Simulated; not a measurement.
## V_N-Be_Ga in GaN (F-43m), charge 0

Aim: the structure, spin and electronic states of V_N-Be_Ga in GaN (F-43m) with charge 0. The model is a cell of 54 host atoms with 1 site emptied and Be put on another atom's site.

Main program and level: unnamed code; plane-wave PAW DFT, r2SCAN; relaxation of all atoms of a supercell; PAW set soft_1.

## (1) The starting structure

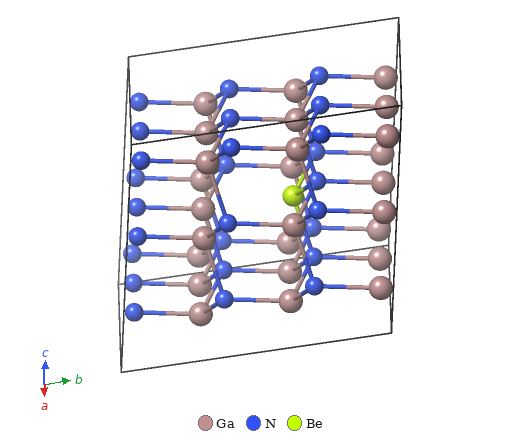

The cell as given, slightly off an axis (gallium pink, nitrogen blue, beryllium green).

The cell holds 53 atoms: 26 Ga, 26 N and 1 Be. Cell: a = 9.542 Å, b = 9.542 Å, c = 9.542 Å, α = 60.0°, β = 60.0°, γ = 60.0°. It derives from GaN (space group F-43m). Nearest the centre at fractional (0.375, 0.542, 0.375): Be32 at 0.97 Å, N33 at 2.45 Å, N16 at 2.45 Å, N31 at 2.45 Å, Ga44 at 2.45 Å, Ga28 at 2.45 Å, Ga27 at 2.45 Å, Ga34 at 3.33 Å.

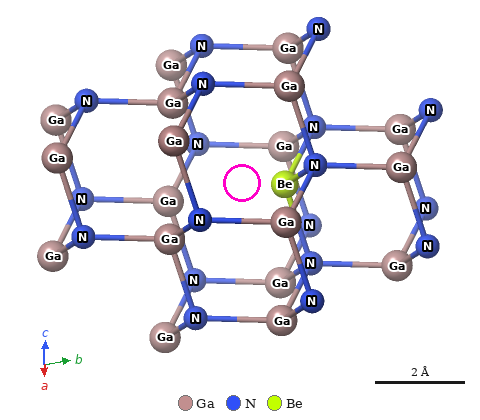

The atoms within 5 Å of the centre. A ring marks the centre wherever it is empty.

As a file:

```xyz
53
Lattice="0.0000 6.7473 6.7473 6.7473 0.0000 6.7473 6.7473 6.7473 0.0000" Properties=species:S:1:pos:R:3 pbc="T T T"
Ga    0.0000    0.0000    0.0000
N     1.1245    1.1245    1.1245
Ga    2.2491    2.2491    0.0000
N     3.3736    3.3736    1.1245
Ga    4.4982    4.4982    0.0000
N     5.6227    5.6227    1.1245
Ga    2.2491    0.0000    2.2491
N     3.3736    1.1245    3.3736
Ga    4.4982    2.2491    2.2491
N     5.6227    3.3736    3.3736
Ga    6.7473    4.4982    2.2491
N     7.8718    5.6227    3.3736
Ga    4.4982    0.0000    4.4982
N     5.6227    1.1245    5.6227
Ga    6.7473    2.2491    4.4982
N     7.8718    3.3736    5.6227
Ga    8.9964    4.4982    4.4982
N    10.1209    5.6227    5.6227
Ga    0.0000    2.2491    2.2491
N     1.1245    3.3736    3.3736
Ga    2.2491    4.4982    2.2491
N     3.3736    5.6227    3.3736
Ga    4.4982    6.7473    2.2491
N     5.6227    7.8718    3.3736
Ga    2.2491    2.2491    4.4982
N     3.3736    3.3736    5.6227
Ga    4.4982    4.4982    4.4982
Ga    6.7473    6.7473    4.4982
N     7.8718    7.8718    5.6227
Ga    4.4982    2.2491    6.7473
N     5.6227    3.3736    7.8718
Be    6.7473    4.4982    6.7473
N     7.8718    5.6227    7.8718
Ga    8.9964    6.7473    6.7473
N    10.1209    7.8718    7.8718
Ga    0.0000    4.4982    4.4982
N     1.1245    5.6227    5.6227
Ga    2.2491    6.7473    4.4982
N     3.3736    7.8718    5.6227
Ga    4.4982    8.9964    4.4982
N     5.6227   10.1209    5.6227
Ga    2.2491    4.4982    6.7473
N     3.3736    5.6227    7.8718
Ga    4.4982    6.7473    6.7473
N     5.6227    7.8718    7.8718
Ga    6.7473    8.9964    6.7473
N     7.8718   10.1209    7.8718
Ga    4.4982    4.4982    8.9964
N     5.6227    5.6227   10.1209
Ga    6.7473    6.7473    8.9964
N     7.8718    7.8718   10.1209
Ga    8.9964    8.9964    8.9964
N    10.1209   10.1209   10.1209
```

Known beforehand: the electronic dielectric constant, 6.00, and the static one, 10.56, computed on the host (DFPT, PBEsol, on the r2SCAN cell), and a cell off the functional's own equilibrium shifts the ionic part.

The cell's shortest repeat is 9.5 Å.

The total moment is held at 2 μB.

## (2) Relaxing the atoms, r2SCAN

Each atom starts 0.05 Å or so off its site in a random direction: a symmetric start keeps its symmetry, and would miss off-centre moves and Jahn–Teller distortions. Forces are taken on a 2×2×2 shifted mesh. The moment is locked at 2 μB to get this spin state; other moments, where tried, are runs of their own.

Contents of q0_M2.relax/input.yaml:

```yaml
crystal:
  lattice:
    - [0.0, 2.24909694, 2.24909694]
    - [2.24909694, 0.0, 2.24909694]
    - [2.24909694, 2.24909694, 0.0]
  atoms:
    - { symbol: Ga, position: [0.0, 0.0, 0.0] }
    - { symbol: "N", position: [0.25, 0.25, 0.25] }
  supercell: [3, 3, 3]
  defects: [{ vacancy: 27 }, { substitution: { at: 32, symbol: Be } }]
basis:
  ecutwfc: 500
  xc_grid: 2
hamiltonian:
  xc: r2scan
  pseudopotentials: { kind: paw, paw: { folder: soft_1 } }
kpoints:
  mp_grid: { grid: [2, 2, 2], shift: [0.5, 0.5, 0.5] }
magnetization:
  spin_polarized: true
  initial_magnetization: 2
  spin_locking: { lock_magnetization: hard }
scf:
  occupations: { method: fixed }
  max_iter: 100
output:
  forces: true
  charged_corrections:
    epsilon: 6.0
    static_epsilon: 10.56
    defect_position: [0.375, 0.541667, 0.375]
relax:
  f_tol: 0.02
  max_steps: 60
  random_displacement: { amplitude: 0.05, seed: 8909 }
checkpoint:
  write: "../q0_M2.relax.run"
  compress: false
  write_wavefunctions: false
  write_every: 100000
```

The run is started by

```console
dft run input.yaml --threads 8 --pin off --max-ram 18841MiB --backend cpu --events-out ev --progress --plain --runs-dir out
```

Numbers of over 12 decimals in the logs are rounded to 6 here.

Output:

```text
[... repeated set-up lines and file paths are left out, and long positions are rounded to six places ...]
Warning: This run holds its total moment fixed (magnetization.spin_locking.lock_magnetization: hard) and mixes its density by anderson or broyden (scf.mixing.algorithm, typed or taken by auto). [...]
Engine: dft, aarch64-unknown-linux-gnu
Pseudopotentials: kind: paw
Pseudopotential: Ga, paw, valence charge 13, recommended cutoff 500 eV (meta_gga), soft_1/Ga.paw
Pseudopotential: N, paw, valence charge 5, recommended cutoff 500 eV (meta_gga), soft_1/N.paw
Pseudopotential: Be, paw, valence charge 2, recommended cutoff 500 eV (meta_gga), soft_1/Be.paw
Functional definition: r2SCAN
  parameter k0 = 0.174
  parameter k1 = 0.065
  parameter a1 = 4.9479
  exchange = r2scan_x(k0 = k0, k1 = k1, a1 = a1)
  correlation = r2scan_c
Crystal: 53 atoms, lattice volume = 614.353 Å³
Basis set: ecut = 500 eV, 15593 PW (Γ), exchange–correlation on 144×144×144 points (8 copies of the dense FFT grid, shifted against one another)
Bands: 289, of which v1, the nominal top of the filled ones, is band 235 counted from 1 (234 counted from 0)
Symmetry: 1 space group operations
k-points: 4 of 8 (time reversal used)
Non-local potential: Ga, projectors of the file, l = 0: 2, l = 1: 2, l = 2: 3, l = 3: 1
Non-local potential: N, projectors of the file, l = 0: 2, l = 1: 2, l = 2: 1
Non-local potential: Be, projectors of the file, l = 0: 2, l = 1: 2, l = 2: 1
PAW form: soft (Blöchl's): semilocal exchange-correlation on the pseudo side does not see the compensation charge
PAW frozen core: Ga, regenerated for the run's functional (the file was generated under x = pbe(κ = 0.804, μ = 0.219515), c = pbe(β = 0.066725))
PAW frozen core: N, regenerated for the run's functional (the file was generated under x = pbe(κ = 0.804, μ = 0.219515), c = pbe(β = 0.066725))
PAW frozen core: Be, regenerated for the run's functional (the file was generated under x = pbe(κ = 0.804, μ = 0.219515), c = pbe(β = 0.066725))
PAW one-centre angular grid: Ga, 590 points (default); XC on 160 Gauss nodes
PAW one-centre angular grid: N, 302 points (default); XC on 160 Gauss nodes
PAW one-centre angular grid: Be, 302 points (default); XC on 224 Gauss nodes
Initial density: superposition of atomic densities (chi_scale 0.1, normalization cell, long waves kept (reshape's long-wave potential 0.19 eV rms))
Starting moments: Σ|m| = 2 μB on 53 of 53 sites
Initial wavefunctions: pseudopotential atomic-orbital guess
Functional: x = r2scan, c = r2scan; τ floored in thin density (d = 2e-4 eV/Å³)
SCF iter   1: F=—  HF=-108685.084558 eV  |F-HF|=—  |Δ(HF+E_count)|=         —  Δρ=5.88e-2 (↑5.40e-2 ↓5.88e-2)  dr2=6.36e1  dr2_τ=1.82e0  dr2_m=1.66e-1  M=2.000 μB ∫|m|=2.019 μB  β_m=1.20  ethr=3.10e-3  ⟨swp⟩=4.8  Hψ=6131  notcnv=0  defer=406
preconditioner: auto → Resta (q_TF=auto, 2.609 Å⁻¹)  ε∞=4.3  [insulator: Δε(μ)=0.120 eV  Ē_g=17.771 eV  n_scr=168 (ndim 8)  ℏωp=32.5 eV  f_vac=0.000  ε∞_Penn≈4.3]
spin=Collinear: Resta preconditioning applied to the charge; magnetization (m = ρ↑ − ρ↓) channel mixes plain (no charge-response kernel on spin).
SCF iter   2: F=—  HF=-108675.075269 eV  |F-HF|=—  |Δ(HF+E_count)|=    1.00e1  Δρ=3.61e-2 (↑3.61e-2 ↓3.51e-2)  dr2=2.21e1  dr2_τ=9.37e-2  dr2_m=5.22e-3  M=2.000 μB ∫|m|=2.157 μB  β_m=1.20  ethr=3.10e-3  ⟨swp⟩=2.0  Hψ=4368  notcnv=0  defer=400  κ⁻¹=1.0e0(r=1)
SCF iter   3: F=—  HF=-108673.378743 eV  |F-HF|=—  |Δ(HF+E_count)|=    1.70e0  Δρ=1.73e-2 (↑1.62e-2 ↓1.73e-2)  dr2=3.74e0  dr2_τ=2.14e-2  dr2_m=6.36e-3  M=2.000 μB ∫|m|=2.152 μB  β_m=1.20  ethr=3.10e-3  ⟨swp⟩=2.1  Hψ=3542  notcnv=0  defer=409  κ⁻¹=7.7e-2(r=2)
SCF iter   4: F=—  HF=-108673.374080 eV  |F-HF|=—  |Δ(HF+E_count)|=   4.66e-3  Δρ=9.34e-3 (↑9.34e-3 ↓9.17e-3)  dr2=1.28e0  dr2_τ=1.09e-2  dr2_m=4.16e-3  M=2.000 μB ∫|m|=2.093 μB  β_m=1.20  ethr=7.96e-4  ⟨swp⟩=2.0  Hψ=2314  notcnv=0  defer=416  κ⁻¹=1.1e-2(r=3)
SCF iter   5: F=—  HF=-108673.303598 eV  |F-HF|=—  |Δ(HF+E_count)|=   7.05e-2  Δρ=2.42e-3 (↑2.42e-3 ↓1.91e-3)  dr2=8.97e-2  dr2_τ=7.67e-4  dr2_m=5.64e-3  M=2.000 μB ∫|m|=2.097 μB  β_m=1.20  ethr=2.72e-4  ⟨swp⟩=2.9  Hψ=2579  notcnv=0  defer=416  κ⁻¹=2.7e-3(r=4)
SCF iter   6: F=—  HF=-108673.337440 eV  |F-HF|=—  |Δ(HF+E_count)|=   3.38e-2  Δρ=1.84e-3 (↑1.74e-3 ↓1.84e-3)  dr2=3.78e-2  dr2_τ=2.16e-4  dr2_m=3.16e-4  M=2.000 μB ∫|m|=2.101 μB  β_m=1.20  ethr=1.91e-5  ⟨swp⟩=2.5  Hψ=2871  notcnv=0  defer=416  κ⁻¹=6.0e-4(r=5)
SCF iter   7: F=—  HF=-108673.358250 eV  |F-HF|=—  |Δ(HF+E_count)|=   2.08e-2  Δρ=1.16e-3 (↑1.16e-3 ↓1.08e-3)  dr2=1.65e-2  dr2_τ=7.63e-5  dr2_m=1.99e-4  M=2.000 μB ∫|m|=2.094 μB  β_m=1.20  ethr=8.05e-6  ⟨swp⟩=2.9  Hψ=2659  notcnv=0  defer=416  κ⁻¹=1.1e-4(r=6)
SCF iter   8: F=—  HF=-108673.365989 eV  |F-HF|=—  |Δ(HF+E_count)|=   7.74e-3  Δρ=5.27e-4 (↑5.27e-4 ↓4.78e-4)  dr2=4.68e-3  dr2_τ=1.93e-5  dr2_m=1.08e-4  M=2.000 μB ∫|m|=2.086 μB  β_m=1.20  ethr=3.51e-6  ⟨swp⟩=3.0  Hψ=3626  notcnv=0  defer=416  κ⁻¹=2.8e-5(r=7)
SCF iter   9: F=—  HF=-108673.366546 eV  |F-HF|=—  |Δ(HF+E_count)|=   5.57e-4  Δρ=3.36e-4 (↑2.31e-4 ↓3.36e-4)  dr2=2.34e-3  dr2_τ=6.46e-6  dr2_m=5.15e-5  M=2.000 μB ∫|m|=2.091 μB  β_m=1.20  ethr=9.96e-7  ⟨swp⟩=2.0  Hψ=2717  notcnv=0  defer=416  κ⁻¹=1.9e-5(r=8)
[...]
relax step   4: F+E_penalty+E_count = -108675.92876815 eV  Δ(F+E_penalty+E_count) = -8.917e-2 eV  max|allowed force component| = 1.197e-1 eV/Å  Δτ_max = 0.1069 Å  (9 SCF iters, dr2 threshold 2.32e-5 eV, accepted)
relax step   5: F+E_penalty+E_count = -108675.93919995 eV  Δ(F+E_penalty+E_count) = -1.043e-2 eV  max|allowed force component| = 7.021e-2 eV/Å  Δτ_max = 0.0130 Å  (9 SCF iters, dr2 threshold 1.04e-6 eV, accepted)
relax step   6: F+E_penalty+E_count = -108675.91649800 eV  Δ(F+E_penalty+E_count) = +2.270e-2 eV  max|allowed force component| = 2.647e-1 eV/Å  Δτ_max = 0.0819 Å  (12 SCF iters, rejected (line search))
relax step   7: F+E_penalty+E_count = -108675.94365603 eV  Δ(F+E_penalty+E_count) = -4.456e-3 eV  max|allowed force component| = 2.834e-2 eV/Å  Δτ_max = 0.0235 Å  (12 SCF iters, accepted)
[...]
relax step   8: F+E_penalty+E_count = -108675.94392539 eV  Δ(F+E_penalty+E_count) = -2.694e-4 eV  max|allowed force component| = 1.132e-2 eV/Å  Δτ_max = 0.0090 Å  (9 SCF iters, accepted)
NSCF: frozen V_eff on 4 k-points
the band table was solved once a step of the walk had ended and its energy, with any forces and stress, was formed, with the checks that follow a solve (9047 applications of the Hamiltonian). They found nothing against the state; [...]
iter 1 solved again at ethr=5.93e-12 eV; its pass at ethr=3.10e-3 eV (dr2=2.79e-8 eV) is discarded
SCF iter   1: F=—  HF=-108675.943925 eV  |F-HF|=—  |Δ(HF+E_count)|=         —  Δρ=1.16e-6 (↑1.16e-6 ↓1.10e-6)  dr2=2.79e-8  dr2_τ=1.32e-10  dr2_m=2.50e-10  M=2.000 μB ∫|m|=2.096 μB  β_m=1.20  ethr=5.93e-12  ⟨swp⟩=1.0  Hψ=6432  notcnv=0
SCF iter   2: F=-108675.943925 eV  HF=-108675.943925 eV  |F-HF|=2.55e-8  |Δ(HF+E_count)|=   2.62e-8  Δρ=8.85e-7 (↑8.85e-7 ↓8.51e-7)  dr2=1.85e-8  dr2_τ=6.31e-11  dr2_m=1.90e-11  M=2.000 μB ∫|m|=2.096 μB  ethr=5.93e-12  ⟨swp⟩=2.5  Hψ=4234  notcnv=0
SCF 9 converged in 2 iterations: F = -108675.943925 eV  dr2 = 1.85e-8
NSCF: frozen V_eff on 4 k-points
the band table was solved once a step of the walk had ended and its energy, with any forces and stress, was formed, with the checks that follow a solve (6962 applications of the Hamiltonian). They found nothing against the state; [...]
SCF converged after 2 iterations
Stability not checked: this state was not tested for a lower state beside it, because the mixer in use, unlike msr1, does not test its closes by its own steps (another_mixer; see scf.mixing.algorithm and scf.lower_state_search)
Magnetization: 2.0000 μB (236.0000 up, 234.0000 down)
Absolute magnetization: 2.0879 μB (∫|ρ↑−ρ↓|, with the PAW one-centre terms)
Spin contamination: 0.0065 ħ² per cell (⟨S²⟩ above its minimum at these occupations)
Per-site moments (μB) at R_I (Å): [(0.000592292, 0.801659), (0.00471744, 0.802216), (0.00489281, 0.804380), [... 50 left out ...]
Free energy (F): -108675.943925 eV
Harris-Foulkes:  -108675.943925 eV  (|F-HF|=2.55e-8)
Internal energy: -108675.943925 eV  (E = F + TS)
E sigma→0 (E₀):  -108675.943925 eV
Fermi energy:    10.966111 (↑ 11.970765, ↓ 8.927546) eV
--- Per-component energies (eV) ---
  E_band       = -560.160483
  E_kinetic    = 6265.294134
  E_local      = -38477.722020  (includes V_loc(G=0)·N_el)
  E_nonlocal   = -1381.631710
  E_hartree    = 24115.028034
  E_xc         = -3029.060240
  E_vxc        = -3660.209859  (∫ρ·V_xc dr)
  E_paw        = -55725.614528  (= ΣΔE_a)
  E_vpaw       = -11736.111416  (= ΣTr[D̂ρ^β])
  E_aug_tail   = 0.000492  (compensation charges beyond the density's cutoff)
  E_vtau       = 200.164018  (kinetic-family band-sum trace: ∫τ·v_τ [+ j·A + Jᵃ·Aᵃ] dr)
  E_ewald      = -40424.477677
  E_core_change = -17.760411  (= ΣΔE_core)
  E_smearing   = -0.000000  (= −TS)
  E_closure    = -0.000000  (closes the sum)
  Σ components = -108675.943925   (vs F -108675.943925, Δ=0.00e0)
--- Forces (eV/Å), atoms counted from 1 ---
  atom   1  Ga     0.00235635     0.00107351    -0.00123728
  atom   2  N      0.00009085     0.00305222    -0.00129879
  [... 13 atoms left out ...]
  atom  16  N      0.00116361     0.00008850    -0.00223611
  [... 10 atoms left out ...]
  atom  27  Ga    -0.00639682     0.00382600     0.01137118
  atom  28  Ga    -0.00590384     0.00397147     0.00545366
  [... 2 atoms left out ...]
  atom  31  N      0.00197377     0.00032367     0.00152475
  atom  32  Be    -0.00327583     0.00585196    -0.00100370
  atom  33  N     -0.00064597    -0.00285293    -0.00163452
  atom  34  Ga    -0.00400432     0.00085392     0.00037258
  [... 9 atoms left out ...]
  atom  44  Ga    -0.00180649    -0.00864637    -0.00659395
  [... 3 atoms left out ...]
  atom  48  Ga     0.00109204    -0.00328604    -0.00140026
  [... 1 atom left out ...]
  atom  50  Ga     0.00302602    -0.00371830     0.00128583
  [... 3 atoms left out ...]
  max |Σ_I F_I| component: 3.08e-3 eV/Å
--- Band table (eV; the first three rows and the last of 8) ---
  k-point 0 ↑: bands = ["-7.6025", "-7.1661", "-7.0226", "-6.9887", [... 281 left out ...] "18.5598", "18.6637", "19.0075", "19.1197"]
  k-point 1 ↑: bands = ["-7.4332", "-7.2755", "-7.1454", "-7.0505", [... 281 left out ...] "18.3911", "18.6323", "18.7321", "18.8299"]
  [... further k-points left out ...]
--- Relaxed structure (8 steps of the walk, 7 accepted, 0 SCFs on fresh bases) ---
  F+E_penalty+E_count = -108675.94392539 eV   max|allowed force component| = 1.132e-2 eV/Å
  atoms:
    - { symbol: Ga, position: [-0.001165, 0.001135, -0.000347] }
    - { symbol: N, position: [0.082917, 0.085693, 0.081438] }
    [... 13 atoms left out ...]
    - { symbol: N, position: [0.100252, 0.746507, 0.409299] }
    [... 10 atoms left out ...]
    - { symbol: Ga, position: [0.322729, 0.327471, 0.340805] }
    - { symbol: Ga, position: [0.326618, 0.326461, 0.673687] }
    [... 2 atoms left out ...]
    - { symbol: N, position: [0.409346, 0.747714, 0.099380] }
    - { symbol: Be, position: [0.315039, 0.721437, 0.314376] }
    - { symbol: N, position: [0.409395, 0.747321, 0.409124] }
    - { symbol: Ga, position: [0.331081, 0.668326, 0.660201] }
    [... 9 atoms left out ...]
    - { symbol: Ga, position: [0.673249, 0.331603, 0.333339] }
    [... 3 atoms left out ...]
    - { symbol: Ga, position: [0.660731, 0.668309, 0.004821] }
    [... 1 atom left out ...]
    - { symbol: Ga, position: [0.660825, 0.668886, 0.332435] }
    [... 3 atoms left out ...]
```

Wall time 17 min (8 threads of Arm Neoverse N1, shared host); peak memory 8.4 GiB.

The steps of the relaxation:

```csv
step,energy less that of the first step (eV),largest force component (eV/Å)
1,0.0000,1.7909
2,-1.6044,1.3002
3,-2.4725,0.4452
4,-2.5616,0.1197
5,-2.5721,0.0702
6,-2.5494,0.2647
7,-2.5765,0.0283
8,-2.5768,0.0113
```

Relaxation step 6 was tried and not accepted.

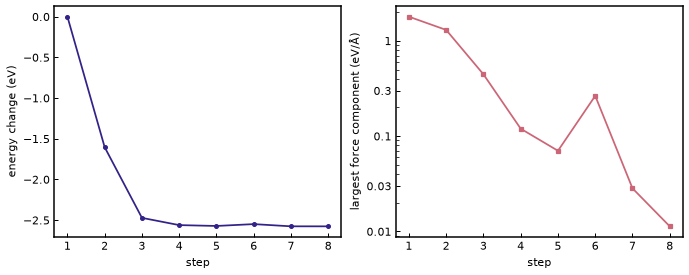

Energy and largest force along the relaxation.

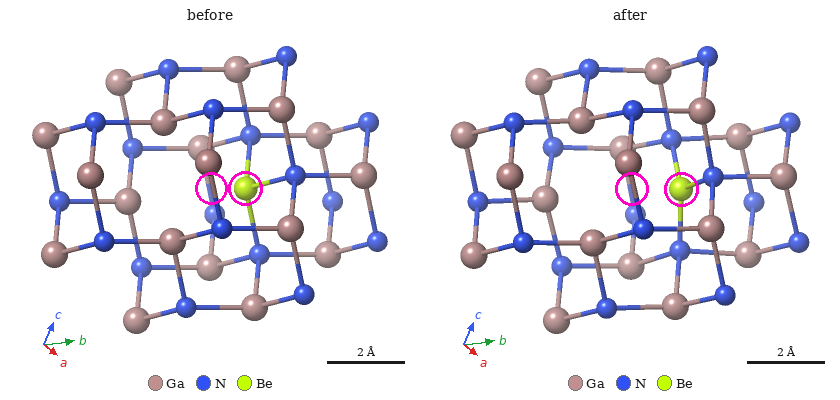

Before and after: the atoms that start within 5 Å of the centre. Be32, which moves most, is ringed if it is among them. A ring with no atom in it marks the empty centre.

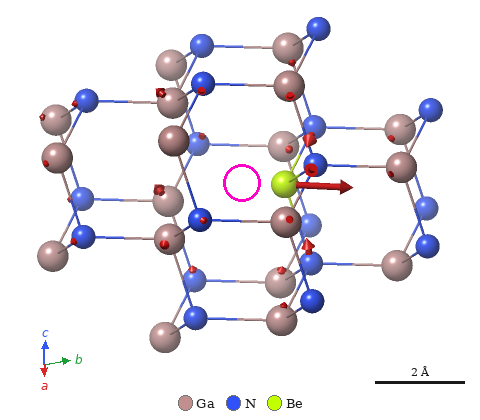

Displacements in the relaxation from the typed sites near the centre, exaggerated, the mean shift taken out; the longest in the cell stands for 0.42 Å. A ring marks the centre wherever it is empty.

The atoms that moved most (Å, from the sites as typed, ahead of the random displacement, the mean shift of all atoms taken out):

```csv
atom,dx,dy,dz,length
Be32,0.236,-0.241,0.250,0.420
N16,-0.079,0.075,0.094,0.144
N33,-0.074,-0.089,-0.063,0.133
N31,0.087,0.069,-0.061,0.127
Ga27,0.005,-0.011,-0.107,0.108
Ga28,-0.005,0.013,-0.088,0.089
Ga44,-0.017,0.055,0.036,0.068
Ga34,-0.038,-0.048,0.000,0.061
```

The largest force component ends at 0.0113 eV/Å, within the tolerance of 0.02 eV/Å. The energy fell by 2.58 eV, counted from the randomly displaced start.

The atoms nearest to the centre after the run:

```csv
atom,distance (Å)
Be32,1.401
N33,2.335
N16,2.336
N31,2.346
Ga44,2.497
Ga28,2.516
Ga27,2.526
Ga34,3.269
N29,3.274
Ga30,3.276
N26,3.281
Ga48,3.281
Ga50,3.284
Ga17,3.292
Ga15,3.302
N43,3.323
```

## (3) Summary of results

```
charge                                                                 : 0
total moment                                                           : 2.00 μB, locked in the input
energy over the lowest state of this charge, uncorrected               : 2.36 eV
energy gained in the first finished relaxation of this state as set up : 2.58 eV, from the randomly displaced start
largest displacement from the ideal sites                              : 0.42 Å
atoms nearest to the centre                                            : Be 1.40, N 2.34, N 2.34, N 2.35, Ga 2.50, Ga 2.52, Ga 2.53 Å
```

In words: At charge 0 the cell relaxes by 2.58 eV from its start (a figure that depends in part on that start) in its first finished relaxation; after the last one (r2SCAN) atoms stand up to 0.42 Å from the ideal sites. Another run of this charge, with another spin or start, lies 2.36 eV lower under r2SCAN at a 2×2×2 shifted mesh, so this is not the ground state. The energy fell by 2.577 eV from the randomly displaced start; against the sites as typed, Be32 ends farthest off, by 0.42 Å, once the mean shift is taken out. The character of the states at the filling edge was not obtained, because no run with that analysis finished for this charge. Keep in mind: r2SCAN makes the gap too small and tends to spread out bound carriers.

[Logs are printed without paths, hosts, clocks, repeated set-up lines and the standing remarks that a program may print on its own settings, such as how far it seeks lower states.]

[Hosts, paths, dates, database ids (printed as entryN), source tags and the programs' standing remarks are cut or masked in the printed files.]

[A defect's name tells the site on which it was built; relaxed atoms can leave that site.]

[For some hosts the program warned that the k-mesh of the response run may be too coarse for force constants and the static dielectric constant; such warnings are not shown here.]
